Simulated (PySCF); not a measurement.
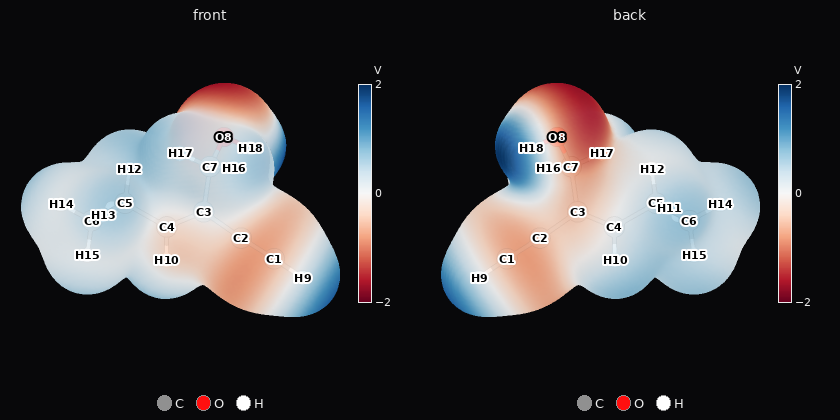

Figure 1: C$_{7}$H$_{10}$O (SMILES C#C/C(=C/CC)CO). The electrostatic potential painted on the density surface at 0.002 e/bohr³, seen from the front and from behind; red is negative and blue positive.

Geometry: GFN2-xTB, NEB image 0 of 0 to 8.

Level of theory: PBE0/pcSseg-1, SCF density, gas phase, non-relativistic in PySCF.

```xyz
18

C    -2.7584    1.3342   -1.5709
C    -1.8431    0.7942   -1.0107
C    -0.8075    0.1041   -0.3314
C     0.4722    0.3835   -0.5943
C     1.6711   -0.2665    0.0123
C     2.3578    0.6807    0.9992
C    -1.2876   -0.9664    0.6271
O    -1.4555   -2.2206   -0.0027
H    -3.5382    1.8297   -2.0682
H     0.6862    1.1763   -1.3015
H     2.3745   -0.5102   -0.7884
H     1.4012   -1.1952    0.5143
H     1.6924    0.9145    1.8274
H     3.2602    0.2231    1.3971
H     2.6311    1.6120    0.5076
H    -2.2338   -0.6397    1.0850
H    -0.5590   -1.1327    1.4220
H    -2.0724   -2.1145   -0.7356
```

Where is the surface potential most negative and most positive?

The most negative region (about −1.6 V) lies over O8, the most positive (about +1.9 V) over H18. O8 is a likely acceptor of a hydrogen bond.

Cost: the PBE0/pcSseg-1 NMR shielding run behind this (18 atoms in its input) needed 1.8 min of wall time on one thread (processor not recorded).
